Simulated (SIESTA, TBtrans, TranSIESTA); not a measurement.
# Cu(111) with the stacking steps - - -: electron transport, part 3 of 3

A study of how the conductance of Cu(111) with the stacking steps - - - changes with the level of theory. The current runs along the third cell vector; the first and last atoms are layers of the leads.

SIESTA 5.4.2, TranSIESTA 5.4.2 and TBtrans 5.4.2; PBE, numerical atomic orbitals (DZP), PseudoDojo norm-conserving files converted to PSML; other levels are named step by step (the session's first sound run).

So far, transmission at the Fermi level: step 4 (T(E) at 0 V, case PBE, DZP) 0.763; step 6 (T(E) at 0 V, case basis DZ) 0.780; step 8 (T(E) at 0 V, case basis TZP, energy shift 0.002 Ry) 0.782.

In doubt: a PseudoDojo file used here is known to give poor structures and forces (steps 11, 12, 14, 15), which bears on pressures, cells, forces and phonons.

## 10. T(E) at 0 V, case functional LDA

This step: LDA, numerical atomic orbitals (DZP), PseudoDojo norm-conserving files converted to PSML; open system by non-equilibrium Green functions (TBtrans 5.4.2).

File TBT.fdf:

```
TS.Voltage 0 eV
%block TBT.k
  20 0 0 0.0
  0 20 0 0.0
  0 0 1 0.0
%endblock TBT.k
%block TBT.Contour.line
  from -1.02 eV to 1.02 eV
  delta 0.04 eV
  method mid-rule
%endblock TBT.Contour.line
TBT.T.Bulk true
TBT.DOS.Gf true
TBT.T.Eig 0
TBT.Elecs.Eta 0.0001 eV
%include DEV.fdf
```

On the command line:

```sh
$ OMP_NUM_THREADS=1 mpirun -n 4 tbtrans TBT.fdf > lda.tbt0.out
```

Log:

```text
[set-up: chosen lines alone; mixer, timer, moment and ruler lines and repeats of a warning are left out throughout]
                           *  WELCOME TO TBtrans  *
reinit: Reading from file TBT.fdf
reinit: System Label: DEV
tbt: Number of transport k-points = 202
tbt: Electronic temperature (reference)             =  300.0000 K
tbt: No applied bias
tbt:           >> Electrodes <<
tbt: >> Left
tbt:   Chemical shift                               =    0.000000 eV
tbt:   Electronic temperature                       =  300.000000 K
[...]
tbt:   Electronic temperature                       =  300.000000 K
tbt:   Electrode self-energy imaginary Eta          =  0.1000E-03 eV
ts:              >> TBtrans contour <<
 Left principal cell is perfect!
 Right principal cell is perfect!
Region (9): [A]-device
  [ 4 -- 12 ]
  [ 1 -- 3 ]
  [ 4 -- 6 ]
  [ 13 -- 15 ]
  [ 10 -- 12 ]
Region (4): [TRI] device region
tbt: [memory] sum of electrode and sparse: 4.921 MB
tbt: Estimated file size of DEV.TBT.nc: 11.329 MB
[...]
Currents (ensure entire Fermi function window):
Left -> Right, V [V] / I [A]:  0.00000     V /  0.00000     A
Left -> Right, V [V] / P [W]:  0.00000     V /  0.00000     W
```

Elapsed: 57 s, on 4 MPI ranks of Intel Xeon Platinum 8488C (Sapphire Rapids), shared host; peak memory 0.21 GiB.

One spin. Table of transmission by energy, zero at the Fermi level:

| energy (eV) | transmission |
| --- | --- |
| -1.000 | 0.570 |
| -0.840 | 0.654 |
| -0.680 | 0.652 |
| -0.520 | 0.644 |
| -0.400 | 0.668 |
| -0.240 | 0.785 |
| -0.200 | 0.792 |
| -0.080 | 0.783 |
| 0.000 | 0.764 |
| 0.080 | 0.764 |
| 0.240 | 0.759 |
| 0.400 | 0.768 |
| 0.520 | 0.786 |
| 0.640 | 0.864 |
| 0.680 | 0.838 |
| 0.840 | 0.840 |
| 1.000 | 0.825 |

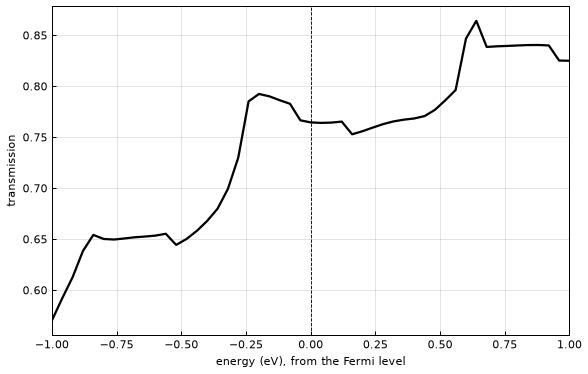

Transmission against energy.

The conductance is 0.767 G0, within 0.5 % of that of the case PBE, DZP. Per area that is a resistance of 9.7e-4 Ω µm², or 0.0390 fΩ m² once the contact resistance of the lead's 0.7988 channels (thermal mean) is taken off.

## 11. The junction at zero bias, case basis TZP

This step: PBE, numerical atomic orbitals (TZP), PseudoDojo norm-conserving files converted to PSML; open system by non-equilibrium Green functions (TranSIESTA 5.4.2).

Changed here: basis TZP. A smaller basis is cheaper as a rule and a larger one more complete; the conductance shows what that is worth. The electrode was run again at this level first.

File DEV.fdf:

```
SystemLabel DEV
NumberOfAtoms 15
NumberOfSpecies 1
%block ChemicalSpeciesLabel
  1 29 Cu
%endblock ChemicalSpeciesLabel
LatticeConstant 1.0 Ang
%block LatticeVectors
  2.573869 0.000000 0.000000
  1.286934 2.229036 0.000000
  0.000000 0.000000 31.523325
%endblock LatticeVectors
AtomicCoordinatesFormat Ang
%block AtomicCoordinatesAndAtomicSpecies
  0.000000 0.000000 1.050777 1
  1.286934 0.743012 3.152332 1
  2.573869 1.486024 5.253887 1
  0.000000 0.000000 7.355442 1
  1.286934 0.743012 9.456997 1
  2.573869 1.486024 11.558552 1
  1.286934 0.743012 13.660107 1
  0.000000 0.000000 15.761662 1
  2.573869 1.486024 17.863217 1
  0.000000 0.000000 19.964772 1
  1.286934 0.743012 22.066327 1
  2.573869 1.486024 24.167882 1
  0.000000 0.000000 26.269437 1
  1.286934 0.743012 28.370992 1
  2.573869 1.486024 30.472547 1
%endblock AtomicCoordinatesAndAtomicSpecies
XC.Functional GGA
XC.Authors PBE
PAO.BasisSize TZP
PAO.EnergyShift 0.01 Ry
PAO.SplitNorm 0.15
Mesh.Cutoff 300 Ry
ElectronicTemperature 300 K
Spin non-polarized
MaxSCFIterations 200
SCF.MustConverge true
SCF.DM.Tolerance 0.002
SCF.H.Tolerance 0.03 eV
TS.SCF.DM.Tolerance 0.0001
TS.SCF.H.Tolerance 2.205e-04 Ry
SCF.Mixer.Method Pulay
SCF.Mixer.Weight 0.05
SCF.Mixer.History 10
WriteMullikenPop 1
%block kgrid.MonkhorstPack
  10 0 0 0.0
  0 10 0 0.0
  0 0 2 0.0
%endblock kgrid.MonkhorstPack
%block TS.Elecs
  Left
  Right
%endblock TS.Elecs
%block TS.Elec.Left
  HS ELEC.TSHS
  DM-init bulk
  chemical-potential Left
  semi-inf-direction -A3
  electrode-position 1
  bulk true
  Eta 0.0001 eV
  Out-of-core true
  tbt.Out-of-core false
%endblock TS.Elec.Left
%block TS.Elec.Right
  HS ELEC.TSHS
  DM-init bulk
  chemical-potential Right
  semi-inf-direction +A3
  electrode-position end -1
  bulk true
  Eta 0.0001 eV
  Out-of-core true
  tbt.Out-of-core false
%endblock TS.Elec.Right
%block TS.ChemPots
  Left
  Right
%endblock TS.ChemPots
%block TS.ChemPot.Left
  mu V/2
  contour.eq
    begin
      C-Left
      T-Left
    end
%endblock TS.ChemPot.Left
%block TS.Contour.C-Left
  part circle
  from -130.0 eV + V/2 to -10 kT + V/2
  points 40
  method g-legendre
%endblock TS.Contour.C-Left
%block TS.Contour.T-Left
  part tail
  from prev to inf
  points 10
  method g-fermi
%endblock TS.Contour.T-Left
%block TS.ChemPot.Right
  mu -V/2
  contour.eq
    begin
      C-Right
      T-Right
    end
%endblock TS.ChemPot.Right
%block TS.Contour.C-Right
  part circle
  from -130.0 eV - V/2 to -10 kT - V/2
  points 40
  method g-legendre
%endblock TS.Contour.C-Right
%block TS.Contour.T-Right
  part tail
  from prev to inf
  points 10
  method g-fermi
%endblock TS.Contour.T-Right
TS.Elecs.Neglect.Principal true
TS.Contours.Eq.Pole 2.5 eV
%block TS.Contours.nEq
  neq
%endblock TS.Contours.nEq
%block TS.Contour.nEq.neq
  part line
  from -|V|/2 - 5 kT to |V|/2 + 5 kT
  delta 0.02 eV
  method mid-rule
%endblock TS.Contour.nEq.neq
Diag.ParallelOverK true
SaveElectrostaticPotential true
DM.UseSaveDM true
SolutionMethod transiesta
TS.Voltage 0 eV
TS.SCF.dQ.Converge false
TS.Contours.nEq.Eta 0.005 eV
```

On the command line:

```sh
$ OMP_NUM_THREADS=1 mpirun -n 4 siesta DEV.fdf > tzp.scf0.out
```

Log:

```text
[...]
initatomlists: Number of atoms, orbitals, and projectors:     15   375   270
siesta: k-grid: Number of k-points = 116
ts: Voltage                                         =    0.0000 Volts
Attempting to read DM, EDM from TSDE file... Failed...
Attempting to read DM from file... Failed...
InitMesh: MESH = 24 x 24 x 360 = 207360
[...]
iscf     Eharris(eV)        E_KS(eV)     FreeEng(eV)     dDmax    Ef(eV) dHmax(eV)
[...]
ts-scf:   12   -86115.386603   -86115.453669   -86115.453669  0.001037 -2.613284  0.176210
[...]
ts-scf:   14   -86115.572696   -86115.555897   -86115.555897  0.000197 -2.613284  0.008404
ts-q:   170.785    56.785     0.215    56.785     0.215 -0.565E-03
ts-scf:   15   -86115.551697   -86115.554018   -86115.554018  0.000072 -2.613284  0.002620
[...]
SCF Convergence by DM+H criterion
max |DM_out - DM_in|         :     0.0000721815
max |H_out - H_in|      (eV) :     0.0026198788
     Q(TS) - Q(dev)          :    -0.0005652877
SCF cycle converged after 15 iterations
Total charge                  [Q]  :    284.99943
Excess charge                [dQ]  : -5.65288E-04
siesta:         Total =  -77376.726042
siesta:         Fermi =      -2.613284
Job completed
```

It took 3.8 min on 4 MPI ranks; peak memory 0.96 GiB.

The open region is not held to a fixed charge; it ends 5.6e-4 electron under neutrality, which is small.

## 12. Transmission at zero bias, case basis TZP

This step: PBE, numerical atomic orbitals (TZP), PseudoDojo norm-conserving files converted to PSML; open system by non-equilibrium Green functions (TBtrans 5.4.2).

TBT.fdf is that of step 10.

On the command line:

```sh
$ OMP_NUM_THREADS=1 mpirun -n 4 tbtrans TBT.fdf > tzp.tbt0.out
```

Log:

```text
[set-up: chosen lines alone; mixer, timer, moment and ruler lines and repeats of a warning are left out throughout]
                           *  WELCOME TO TBtrans  *
reinit: Reading from file TBT.fdf
reinit: System Label: DEV
tbt: Number of transport k-points = 202
tbt: Electronic temperature (reference)             =  300.0000 K
tbt: No applied bias
tbt:           >> Electrodes <<
tbt: >> Left
tbt:   Chemical shift                               =    0.000000 eV
tbt:   Electronic temperature                       =  300.000000 K
[...]
tbt:   Electronic temperature                       =  300.000000 K
tbt:   Electrode self-energy imaginary Eta          =  0.1000E-03 eV
ts:              >> TBtrans contour <<
 Left principal cell is perfect!
 Right principal cell is perfect!
Region (9): [A]-device
  [ 4 -- 12 ]
  [ 1 -- 3 ]
  [ 4 -- 6 ]
  [ 13 -- 15 ]
  [ 10 -- 12 ]
Region (4): [TRI] device region
tbt: [memory] sum of electrode and sparse: 7.551 MB
tbt: Estimated file size of DEV.TBT.nc: 14.867 MB
[...]
Currents (ensure entire Fermi function window):
Left -> Right, V [V] / I [A]:  0.00000     V /  0.00000     A
Left -> Right, V [V] / P [W]:  0.00000     V /  0.00000     W
```

It took 1.7 min on 4 MPI ranks; peak memory 0.22 GiB.

One spin. The transmission by energy, zero at the Fermi level:

| energy (eV) | transmission |
| --- | --- |
| -1.000 | 0.563 |
| -0.840 | 0.656 |
| -0.680 | 0.651 |
| -0.520 | 0.643 |
| -0.400 | 0.668 |
| -0.240 | 0.785 |
| -0.200 | 0.792 |
| -0.080 | 0.782 |
| 0.000 | 0.764 |
| 0.080 | 0.764 |
| 0.240 | 0.760 |
| 0.400 | 0.768 |
| 0.520 | 0.789 |
| 0.640 | 0.863 |
| 0.680 | 0.838 |
| 0.840 | 0.841 |
| 1.000 | 0.826 |

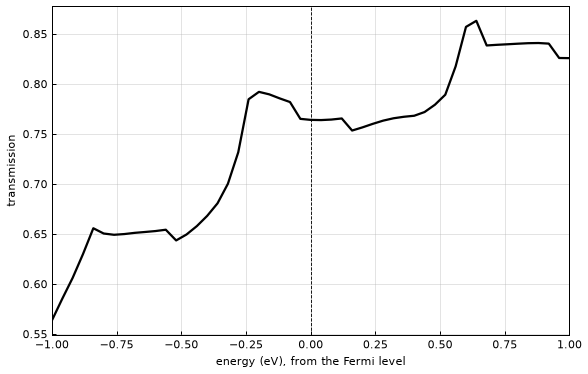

Transmission, plotted against energy.

The conductance is 0.766 G0, within 0.5 % of that of the case PBE, DZP. Per area that is a resistance of 9.7e-4 Ω µm², or 0.0437 fΩ m² once the contact resistance of the lead's 0.8021 channels (thermal mean) is taken off.

## 13. The ladder of levels

This step: transmission of one junction over levels of basis, functional and code, with cost (SIESTA post-processed).

The levels are set side by side. They share one geometry, unless a row names other leads, so they differ by the settings that each row names.

Times from shared hosts. Ladder, by row:

| level | program | T at E_F, sum over listed spins | conductance (G0) | r.m.s. of T(E) from the first row | core-minutes, all zero-bias steps |
| --- | --- | --- | --- | --- | --- |
| PBE, DZP | TBtrans | 0.7633 | 0.7653 | 0 | 12.99 |
| basis DZ | TBtrans | 0.78 | 0.78 | 0.05308 | 7.17 |
| basis TZP, energy shift 0.002 Ry | TBtrans | 0.7824 | 0.7796 | 0.01386 | 37.74 |
| functional LDA | TBtrans | 0.7644 | 0.7665 | 0.004548 | 13.33 |
| basis TZP | TBtrans | 0.7639 | 0.7659 | 0.004889 | 23.65 |

1e-10 stands for smaller values and for energies where a level's lead has no channel. Transmission against energy, zero at the Fermi level:

| energy (eV) | PBE, DZP | basis DZ | basis TZP, energy shift 0.002 Ry | functional LDA | basis TZP |
| --- | --- | --- | --- | --- | --- |
| -1.000 | 0.566 | 0.656 | 0.567 | 0.570 | 0.563 |
| -0.920 | 0.607 | 0.658 | 0.618 | 0.613 | 0.606 |
| -0.800 | 0.650 | 0.660 | 0.651 | 0.650 | 0.650 |
| -0.720 | 0.650 | 0.661 | 0.653 | 0.651 | 0.650 |
| -0.600 | 0.653 | 0.676 | 0.657 | 0.653 | 0.653 |
| -0.520 | 0.644 | 0.711 | 0.661 | 0.644 | 0.643 |
| -0.400 | 0.670 | 0.751 | 0.665 | 0.668 | 0.668 |
| -0.320 | 0.702 | 0.749 | 0.698 | 0.699 | 0.700 |
| -0.200 | 0.792 | 0.779 | 0.793 | 0.792 | 0.792 |
| -0.120 | 0.784 | 0.780 | 0.791 | 0.786 | 0.785 |
| 0.000 | 0.763 | 0.780 | 0.782 | 0.764 | 0.764 |
| 0.120 | 0.765 | 0.780 | 0.770 | 0.765 | 0.765 |
| 0.200 | 0.757 | 0.781 | 0.761 | 0.756 | 0.756 |
| 0.320 | 0.765 | 0.831 | 0.769 | 0.765 | 0.766 |
| 0.400 | 0.768 | 0.859 | 0.772 | 0.768 | 0.768 |
| 0.480 | 0.779 | 0.869 | 0.781 | 0.777 | 0.779 |
| 0.600 | 0.850 | 0.868 | 0.866 | 0.847 | 0.857 |
| 0.640 | 0.836 | 0.867 | 0.869 | 0.864 | 0.863 |
| 0.720 | 0.839 | 0.895 | 0.841 | 0.839 | 0.839 |
| 0.800 | 0.840 | 0.895 | 0.842 | 0.840 | 0.840 |
| 0.880 | 0.840 | 0.894 | 0.844 | 0.840 | 0.841 |
| 1.000 | 0.825 | 0.894 | 0.830 | 0.825 | 0.826 |

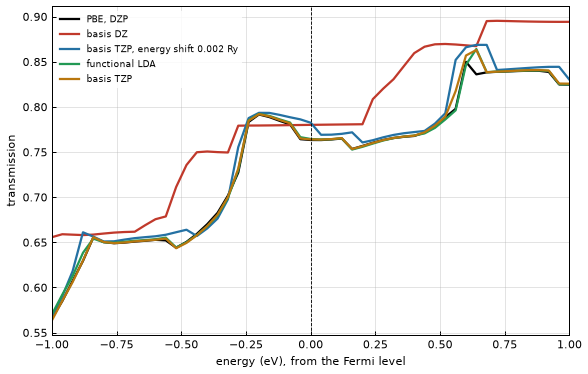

Transmission, plotted against energy.

## 14. The junction at zero bias: xc = "DRSLL", weight = 0.3 and history = 16

This step: DRSLL, numerical atomic orbitals (DZP), PseudoDojo norm-conserving files converted to PSML; open system by non-equilibrium Green functions (TranSIESTA 5.4.2).

Changed here: functional DRSLL, weight 0.3, history 16. The functional moves the levels of the channel against the Fermi level. The pseudopotentials stay those of the first functional, a mismatch that the program tolerates. The electrode was run again at this level first.

DEV.fdf: that of step 11 with these lines changed.

```diff
@@ -30,5 +30,5 @@
 %endblock AtomicCoordinatesAndAtomicSpecies
-XC.Functional GGA
-XC.Authors PBE
-PAO.BasisSize TZP
+XC.Functional VDW
+XC.Authors DRSLL
+PAO.BasisSize DZP
 PAO.EnergyShift 0.01 Ry
@@ -45,4 +45,4 @@
 SCF.Mixer.Method Pulay
-SCF.Mixer.Weight 0.05
-SCF.Mixer.History 10
+SCF.Mixer.Weight 0.3
+SCF.Mixer.History 16
 WriteMullikenPop 1
@@ -93,3 +93,3 @@
   part circle
-  from -130.0 eV + V/2 to -10 kT + V/2
+  from -140.0 eV + V/2 to -10 kT + V/2
   points 40
@@ -113,3 +113,3 @@
   part circle
-  from -130.0 eV - V/2 to -10 kT - V/2
+  from -140.0 eV - V/2 to -10 kT - V/2
   points 40
```

On the command line:

```sh
$ OMP_NUM_THREADS=1 mpirun -n 4 siesta DEV.fdf > dzp.v0.scf0.out
```

Log:

```text
[...]
initatomlists: Number of atoms, orbitals, and projectors:     15   285   270
siesta: k-grid: Number of k-points = 116
ts: Voltage                                         =    0.0000 Volts
Attempting to read DM, EDM from TSDE file... Failed...
Attempting to read DM from file... Failed...
InitMesh: MESH = 24 x 24 x 360 = 207360
[...]
iscf     Eharris(eV)        E_KS(eV)     FreeEng(eV)     dDmax    Ef(eV) dHmax(eV)
[...]
ts-scf:   37   -86307.281517   -86307.287706   -86307.287706  0.000449 -2.361044  0.057510
[...]
ts-scf:   39   -86307.272530   -86307.272763   -86307.272763  0.000140 -2.361044  0.005535
ts-q:   170.778    56.777     0.222    56.777     0.223 -0.264E-04
ts-scf:   40   -86307.271319   -86307.272073   -86307.272073  0.000031 -2.361044  0.000594
[...]
SCF Convergence by DM+H criterion
max |DM_out - DM_in|         :     0.0000313045
max |H_out - H_in|      (eV) :     0.0005943223
     Q(TS) - Q(dev)          :    -0.0000264057
SCF cycle converged after 40 iterations
Total charge                  [Q]  :    284.99997
Excess charge                [dQ]  : -2.64057E-05
siesta:         Total =  -77541.638404
siesta:         Fermi =      -2.361044
Job completed
```

Run time: 4.4 min. Hardware: 4 MPI ranks; peak memory 1.1 GiB.

The open region is not held to a fixed charge; it ends 2.6e-5 electron under neutrality, which is small.

## 15. T(E) at 0 V: xc = "DRSLL", weight = 0.3 and history = 16

This step: DRSLL, numerical atomic orbitals (DZP), PseudoDojo norm-conserving files converted to PSML; open system by non-equilibrium Green functions (TBtrans 5.4.2).

TBT.fdf is that of step 12.

On the command line:

```sh
$ OMP_NUM_THREADS=1 mpirun -n 4 tbtrans TBT.fdf > dzp.v0.tbt0.out
```

Log:

```text
[set-up: chosen lines alone; mixer, timer, moment and ruler lines and repeats of a warning are left out throughout]
                           *  WELCOME TO TBtrans  *
reinit: Reading from file TBT.fdf
reinit: System Label: DEV
tbt: Number of transport k-points = 202
tbt: Electronic temperature (reference)             =  300.0000 K
tbt: No applied bias
tbt:           >> Electrodes <<
tbt: >> Left
tbt:   Chemical shift                               =    0.000000 eV
tbt:   Electronic temperature                       =  300.000000 K
[...]
tbt:   Electronic temperature                       =  300.000000 K
tbt:   Electrode self-energy imaginary Eta          =  0.1000E-03 eV
ts:              >> TBtrans contour <<
 Left principal cell is perfect!
 Right principal cell is perfect!
Region (9): [A]-device
  [ 4 -- 12 ]
  [ 1 -- 3 ]
  [ 4 -- 6 ]
  [ 13 -- 15 ]
  [ 10 -- 12 ]
Region (4): [TRI] device region
tbt: [memory] sum of electrode and sparse: 4.856 MB
tbt: Estimated file size of DEV.TBT.nc: 11.329 MB
[...]
Currents (ensure entire Fermi function window):
Left -> Right, V [V] / I [A]:  0.00000     V /  0.00000     A
Left -> Right, V [V] / P [W]:  0.00000     V /  0.00000     W
```

Wall time 53 s (4 MPI ranks); peak memory 0.21 GiB.

One spin. Table of transmission by energy, zero at the Fermi level:

| energy (eV) | transmission |
| --- | --- |
| -1.000 | 0.584 |
| -0.800 | 0.652 |
| -0.600 | 0.657 |
| -0.400 | 0.667 |
| -0.200 | 0.794 |
| 0.000 | 0.773 |
| 0.200 | 0.757 |
| 0.400 | 0.771 |
| 0.600 | 0.855 |
| 0.680 | 0.868 |
| 0.800 | 0.841 |
| 1.000 | 0.828 |

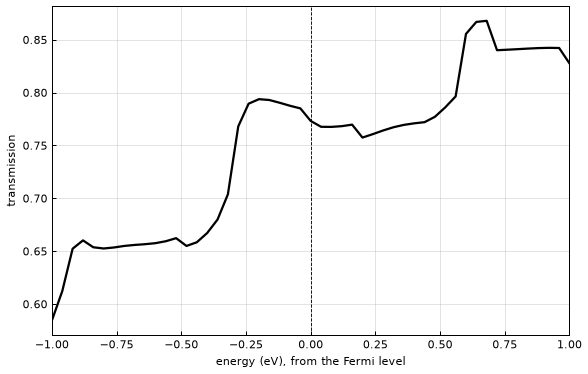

Transmission, plotted against energy.

The conductance is 0.775 G0, 1.3 % over that of the case PBE, DZP. Per area that is a resistance of 9.5e-4 Ω µm².

## 16. Outcome

```yaml
conductance_pbe_dzp: 0.765 G₀
conductance_basis_dz: 0.780 G₀
conductance_basis_tzp_energy_shift_0p002_ry: 0.780 G₀
conductance_functional_lda: 0.767 G₀
conductance_basis_tzp: 0.766 G₀
conductance_functional_drsll_weight_0p3_history_16: 0.775 G₀
```

**Reading.** The conductance is 0.765 G0 by PBE, DZP and spans 0.765 (PBE, DZP) to 0.780 G0 (basis DZ) over the 5 levels of the ladder counted here; side tests aren't counted. So the choice moves it by 1.9 %; the share of each level's own lead channels that is reflected runs from 0.29 to 4.6 %. In the case PBE, DZP the junction passes 95 % of what the lead's channels allow, close to ballistic. Among rungs that give a conductance the cost spans 7.2 to 38 core-minutes on shared hosts, where costs within about 30 % count as alike and the number of cycles enters too; among the ladder's rungs the cheapest within 10 % of the conductance by PBE, DZP is basis DZ, a match at the Fermi level that need not hold over the whole curve. The geometry stands as built, unrelaxed. The transverse mesh and the energy step were not refined, so the conductance is not shown to be converged. TranSIESTA warns that the electrodes have fewer than the 20 k-points along the current that it recommends. Of the session's 19 records, 5 are not shown: repeated electrode runs and relaxations, cycles of the same form as earlier ones, some side tests of settings, or summaries that rest on unsound runs.

[Logs are printed without paths, hosts, clocks, repeated set-up lines and the standing remarks that a program may print on its own settings, such as how far it seeks lower states.]

[Hosts, paths, dates, database ids (printed as entryN), source tags and the programs' standing remarks are cut or masked in the printed files.]

[The hand estimate by Mott's formula is printed only where it lies within 25 % of the full integral.]
